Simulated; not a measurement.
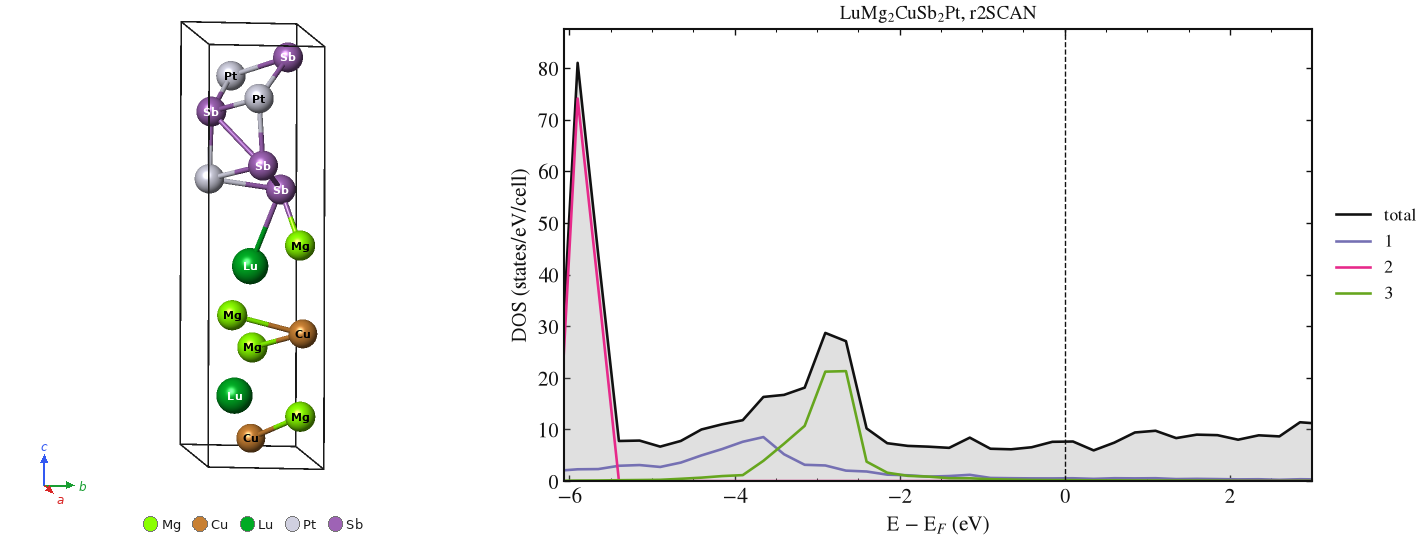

Density of states, beside the structure. Energies are counted from the Fermi level. The partial curves are projected on Löwdin-orthogonalised atomic shells.

System: LuMg2CuSb2Pt (interface cell), 14 atoms in the cell.

DFT with r2SCAN, PAW plane waves, no spin polarisation, 5×5×1 k mesh, 500 eV cutoff.

Q: The numbered curves are projections. Which is which? The candidates: Cu 3d, Lu 4f, Pt 5d.

A: 1 is Pt 5d; 2 is Lu 4f; 3 is Cu 3d.

Q: Metal or insulator, and how many states lie at the Fermi level?

A: It is a metal. The density of states at the Fermi level is about 7.6 per eV and cell (mean within 0.25 eV), or 0.55 per atom.

The atoms aren't at rest in this cell (largest force 3.9 eV/Å), so the relaxed material can differ. Spin-orbit coupling is left out, which matters for Pt and Lu.

Cost: the run behind this (14 atoms in its input) needed 3.3 min of wall time on 2 threads of Arm Neoverse N1, with a peak memory of 1.7 GiB. The host was shared with other jobs. The program was a development build.
